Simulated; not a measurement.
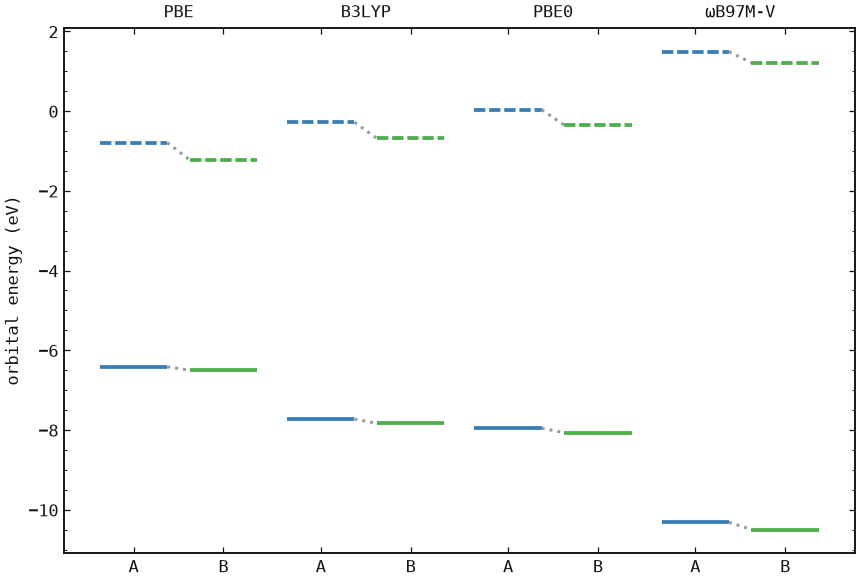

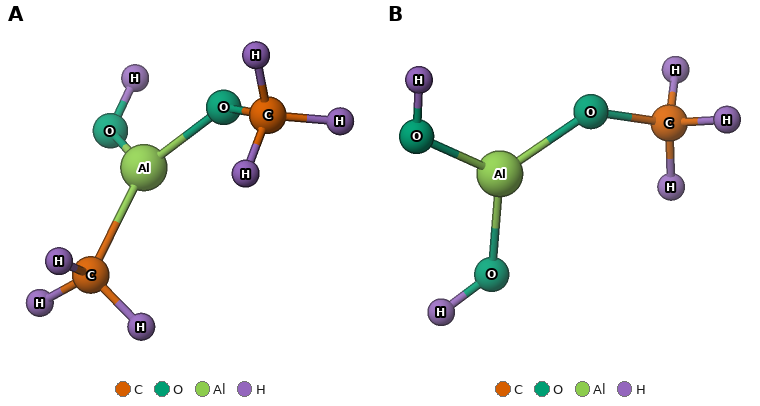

One change: A, C₂H₇AlO₂ (SMILES C[O][Al]([CH3])[OH]), becomes B, CH₅AlO₃ (SMILES C[O][Al]([OH])[OH]). CH₃ on Al is replaced by OH. HOMO (solid) and LUMO (dashed) computed in def2-TZVPP at PBE0-D4/def2-TZVP geometries, both minima by their frequencies, gas phase. Empty levels above zero depend strongly on the basis.

### What does the change do to HOMO and LUMO?

PBE: the HOMO falls by 0.08 eV, the LUMO falls by 0.44 eV, and the separation goes from 5.62 to 5.27 eV. B3LYP: the HOMO falls by 0.11 eV, the LUMO falls by 0.41 eV, and the separation goes from 7.45 to 7.15 eV. PBE0: the HOMO falls by 0.12 eV, the LUMO falls by 0.39 eV, and the separation goes from 7.99 to 7.72 eV. ωB97M-V: the HOMO falls by 0.18 eV, the LUMO falls by 0.28 eV, and the separation goes from 11.81 to 11.71 eV.

### Do the functionals agree on the effect?

They agree on the direction for both levels; the HOMO shift lies between −0.18 and −0.08 eV and the LUMO shift between −0.44 and −0.28 eV, while the separations themselves differ by up to 6.4 eV between functionals.

Note: one conformer of each flexible molecule.
